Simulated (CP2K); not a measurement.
# C3H10PSi+ (SMILES C/C=C/[SiH2][PH3+]): PM3

What is the vertical ionisation energy of C3H10PSi+ at PM3? 

Program for the calculation: CP2K 2026.2.

2 further runs of the same task are left out: 1 that didn't finish, 1 set aside as unsound or not needed.

## Step 1: Starting point

C3H10PSi+ has 15 atoms, charge +1, and is taken as a singlet. SMILES: `C/C=C/[SiH2][PH3+]`. Geometry: relaxed at GFN2-xTB. This is one conformer, not always the lowest.

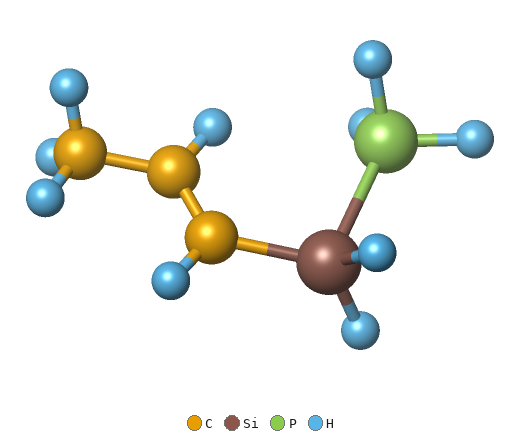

The structure, seen from a chosen angle (carbon amber, silicon brown, phosphorus green, hydrogen blue).

## Step 2: A single-point energy at PM3

calc.inp reads:

```
&GLOBAL
  PROJECT calc
  RUN_TYPE ENERGY
  PRINT_LEVEL MEDIUM
&END GLOBAL
&FORCE_EVAL
  METHOD Quickstep
  &DFT
    CHARGE 1
    &QS
      METHOD PM3
      EPS_DEFAULT 1.0E-10
      &SE
        &COULOMB
          CUTOFF [angstrom] 50
          RC_RANGE [angstrom] 0
        &END COULOMB
        &EXCHANGE
          CUTOFF [angstrom] 50
          RC_RANGE [angstrom] 0
        &END EXCHANGE
      &END SE
    &END QS
    &POISSON
      PERIODIC NONE
      POISSON_SOLVER ANALYTIC
    &END POISSON
    # self-consistent field
    &SCF
      SCF_GUESS ATOMIC
      EPS_SCF 1.0E-06
      MAX_SCF 100
      ADDED_MOS 8
      &DIAGONALIZATION
        ALGORITHM STANDARD
      &END DIAGONALIZATION
      &MIXING
        METHOD DIRECT_P_MIXING
        ALPHA 0.4
      &END MIXING
    &END SCF
    &PRINT
      &MOMENTS
        PERIODIC F
        REFERENCE COM
        MAX_MOMENT 1
      &END MOMENTS
      &MO ON
        ENERGIES T
        OCCUPATION_NUMBERS T
        NDIGITS 6
        &EACH
          QS_SCF 0
        &END EACH
        ADD_LAST NUMERIC
      &END MO
      &HIRSHFELD OFF
      &END HIRSHFELD
    &END PRINT
  &END DFT
  # atoms, cell and kinds
  &SUBSYS
    &CELL
      ABC 16 18.6 16.8
      PERIODIC NONE
    &END CELL
    &COORD
      C     -0.076250    -2.376550     1.067470
      C     -0.046950    -1.046340     0.425680
      C      0.708470    -0.713180    -0.625640
      Si     0.746520     0.956240    -1.453400
      P     -0.637340     2.251550    -0.013240
      H     -1.076400    -2.803100     0.985440
      H      0.138800    -2.284100     2.131590
      H      0.638150    -3.058070     0.614760
      H     -0.711830    -0.303000     0.866740
      H      1.354010    -1.477220    -1.043100
      H      0.004950     1.141650    -2.701780
      H      1.972050     1.749440    -1.347570
      H     -0.717020     3.589590    -0.335740
      H     -1.984230     1.991490     0.110050
      H     -0.312910     2.381600     1.318740
    &END COORD
    &TOPOLOGY
      &CENTER_COORDINATES
      &END CENTER_COORDINATES
    &END TOPOLOGY
  &END SUBSYS
&END FORCE_EVAL
```

Run with:

```console
$ OMP_NUM_THREADS=1 cp2k.psmp -i calc.inp > calc.out 2>&1
```

Output:

```text
CP2K| version string:                                       CP2K version 2026.2
[...]
 GLOBAL| Method name                                                        CP2K
[...]
 GLOBAL| Run type                                                         ENERGY
[...]
                             - Atoms:                                         15
[...]
                             - Spherical basis functions:                     30
[...]
 Number of electrons:                                                         30
[...]
     1 P_Mix/Diag. 0.40E+00    0.0     0.89550481       -17.5065002122 -1.75E+01
[...]
    17 DIIS/Diag.  0.17E-06    0.0     0.00000032       -25.5907025371 -4.38E-12
  *** SCF run converged in    17 steps ***
  Core-core repulsion energy [eV]:                           2041.40995241357609
  Core Hamiltonian energy [eV]:                              -973.37247937352265
  Two-electron integral energy [eV]:                        -3528.79180587362998
  Electronic energy [eV]:                                   -2737.76838231033753
  Total energy [eV]:                                         -696.35842989676144
  Atomic reference energy [eV]:                               702.97264634358157
  Heat of formation [kcal/mol]:                               152.52746682715298
[...]
 SE_DIPOLE| Moment [Debye]          1.18304013      -4.90204223       0.40124302
 SE_DIPOLE| Derivative [a.u.]       0.00000000       0.00000000       0.00000000
 ENERGY| Total FORCE_EVAL ( QS ) energy [hartree]            -25.590702537128820
[...]
```

Wall time 0.28 s (1 thread of Arm Neoverse V1, shared host).

## Step 3: Doublet [C3H10PSi]2+

qs.inp reads:

```
&GLOBAL
   PROJECT qs
   RUN_TYPE ENERGY
   PRINT_LEVEL MEDIUM
&END GLOBAL
&FORCE_EVAL
   METHOD QUICKSTEP
   &DFT
      CHARGE 2
      MULTIPLICITY 2
      LSD T
      &QS
         METHOD PM3
         EPS_DEFAULT 1.0E-10
         &SE
            &COULOMB
               CUTOFF [angstrom] 50
               RC_RANGE [angstrom] 0
            &END COULOMB
            &EXCHANGE
               CUTOFF [angstrom] 50
               RC_RANGE [angstrom] 0
            &END EXCHANGE
         &END SE
      &END QS
      &POISSON
         PERIODIC NONE
         POISSON_SOLVER ANALYTIC
      &END POISSON
      &SCF
         SCF_GUESS ATOMIC
         EPS_SCF 1.0E-06
         MAX_SCF 100
         ADDED_MOS 2
         &DIAGONALIZATION
            ALGORITHM STANDARD
         &END DIAGONALIZATION
         &MIXING
            METHOD DIRECT_P_MIXING
            ALPHA 0.4
         &END MIXING
      &END SCF
      &PRINT
         &MOMENTS
            PERIODIC F
            REFERENCE COM
            MAX_MOMENT 1
         &END MOMENTS
         &MO ON
            ENERGIES T
            OCCUPATION_NUMBERS T
            NDIGITS 6
            &EACH
               QS_SCF 0
            &END EACH
            ADD_LAST NUMERIC
         &END MO
         &HIRSHFELD OFF
         &END HIRSHFELD
      &END PRINT
   &END DFT
   &SUBSYS
      &CELL
         ABC 16 18.6 16.8
         PERIODIC NONE
      &END CELL
      &COORD
         C     -0.076250    -2.376550     1.067470
         C     -0.046950    -1.046340     0.425680
         C      0.708470    -0.713180    -0.625640
         Si     0.746520     0.956240    -1.453400
         P     -0.637340     2.251550    -0.013240
         H     -1.076400    -2.803100     0.985440
         H      0.138800    -2.284100     2.131590
         H      0.638150    -3.058070     0.614760
         H     -0.711830    -0.303000     0.866740
         H      1.354010    -1.477220    -1.043100
         H      0.004950     1.141650    -2.701780
         H      1.972050     1.749440    -1.347570
         H     -0.717020     3.589590    -0.335740
         H     -1.984230     1.991490     0.110050
         H     -0.312910     2.381600     1.318740
      &END COORD
      &TOPOLOGY
         &CENTER_COORDINATES
         &END CENTER_COORDINATES
      &END TOPOLOGY
   &END SUBSYS
&END FORCE_EVAL
```

Run with:

```console
$ OMP_NUM_THREADS=1 cp2k.psmp -i qs.inp -o qs.out
```

Output:

```text
CP2K| version string:                                       CP2K version 2026.2
[...]
 GLOBAL| Method name                                                        CP2K
[...]
 GLOBAL| Run type                                                         ENERGY
[...]
                             - Atoms:                                         15
[...]
                             - Spherical basis functions:                     30
[...]
 Number of electrons:                                                         15
[...]
     1 P_Mix/Diag. 0.40E+00    0.0     0.44673678       -16.9715176764 -1.70E+01
[...]
    22 DIIS/Diag.  0.17E-06    0.0     0.00000088       -25.1038880907 -8.97E-12
  *** SCF run converged in    22 steps ***
  Core-core repulsion energy [eV]:                           2041.40995241357609
  Core Hamiltonian energy [eV]:                              -948.52312065955141
  Two-electron integral energy [eV]:                        -3551.99673376657074
  Electronic energy [eV]:                                   -2724.52148754283689
  Total energy [eV]:                                         -683.11153512926057
  Atomic reference energy [eV]:                               702.97264634358157
  Heat of formation [kcal/mol]:                               458.00814144041573
[...]
 SE_DIPOLE| Moment [Debye]          0.39544302       0.63319674      -0.60722603
 SE_DIPOLE| Derivative [a.u.]       0.00000000       0.00000000       0.00000000
 ENERGY| Total FORCE_EVAL ( QS ) energy [hartree]            -25.103888090743759
[...]
```

It took 0.32 s on 1 thread of Arm Neoverse V1, shared host.

## Step 4: Results

Level: PM3.

| quantity | value |
| --- | --- |
| singlet C3H10PSi+: total energy | -25.59070 Eh |
| singlet C3H10PSi+: HOMO energy | -13.66 eV |
| singlet C3H10PSi+: LUMO energy | -5.76 eV |
| singlet C3H10PSi+: HOMO–LUMO gap | 7.89 eV |
| singlet C3H10PSi+: heat of formation | 152.5 kcal/mol |
| doublet [C3H10PSi]2+: total energy | -25.10389 Eh |
| doublet [C3H10PSi]2+: HOMO energy (highest over α and β) | -19.25 eV |
| doublet [C3H10PSi]2+: LUMO energy (lowest over α and β) | -12.84 eV |
| doublet [C3H10PSi]2+: heat of formation | 458.0 kcal/mol |
| vertical ionisation energy (to the doublet dication) | 13.247 eV |

The vertical ionisation energy comes to 13.25 eV (1278 kJ/mol).
